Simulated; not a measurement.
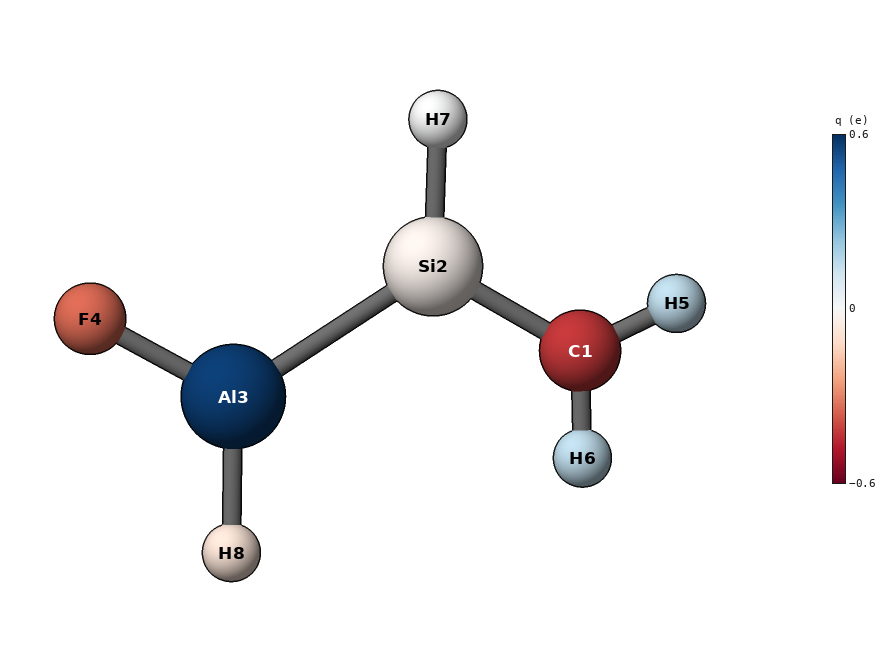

Atoms are coloured by their Mulliken charges. The computed structure is the end point of a PBE0-D4/def2-TZVP optimisation. No frequency run is at hand to confirm it as a minimum. Method: RKS PBE0-D4/def2-TZVP.

Give the Mulliken charges atom by atom.

```tsv
atom	value (e)
C1	−0.42
Si2	−0.03
Al3	0.57
F4	−0.34
H5	0.15
H6	0.15
H7	0.00
H8	−0.08
```

Mulliken values depend strongly on the basis set and can even reverse the polarity of a bond.

Cost: the PBE0-D4/def2-TZVP run behind this (8 atoms in its input) needed 25 s (wall time) on 2 threads of AMD EPYC 7B13. The host was shared, so the time is rough. The program was a development build.
